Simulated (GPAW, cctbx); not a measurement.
# What bonds do to a routine refinement of Al

Al in the cubic space group Fm3̄m, a = 4.050 Å. X-ray intensities were simulated from a PBE density from GPAW (a 700 eV cutoff and 17 × 17 × 17 k-points), with known thermal motion and noise (60,000 counts for the strongest reflection, and 0.5 % on top), and then refined in cctbx with spherical atoms, as is usual. The goodness of fit tells how far the misfit exceeds the noise, for three ranges of the data; d is the spacing of the reflecting planes.

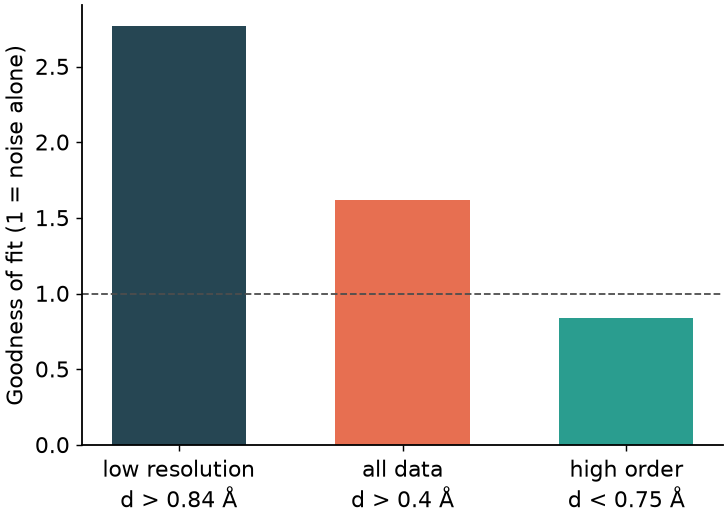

With the low-resolution data alone the goodness of fit is 2.8, with the high-order data 0.8. Electrons moved by bonding scatter mostly to low angles, and spherical atoms can't follow them there. In all three fits the displacement parameters stay within 5 % or three standard uncertainties of the true ones.

| data | unique reflections | goodness of fit | R1 (%) |
| --- | --- | --- | --- |
| low resolution | 8 | 2.77 | 0.35 |
| all data | 46 | 1.62 | 0.29 |
| high order | 35 | 0.84 | 0.17 |

Run times and hardware (Al), on shared hosts:

| program | run | level | atoms | k-mesh | cutoff | hardware | runs | wall time |
| --- | --- | --- | --- | --- | --- | --- | --- | --- |
| GPAW | SCF and density | PBE | 1 | 17×17×17 | 700 eV | 4 MPI ranks of Arm Neoverse V1 | 1 | 6.3 s |
| cctbx | simulated reflections | – | – | – | – | 1 thread of Arm Neoverse V1 | 1 | 0.31 s |
| cctbx | refinement | – | – | – | – | 1 thread of Arm Neoverse V1 | 3 | 0.38 to 0.4 s each |

Each time is that of one step. Some steps read the files of earlier runs, which need not all be listed here.
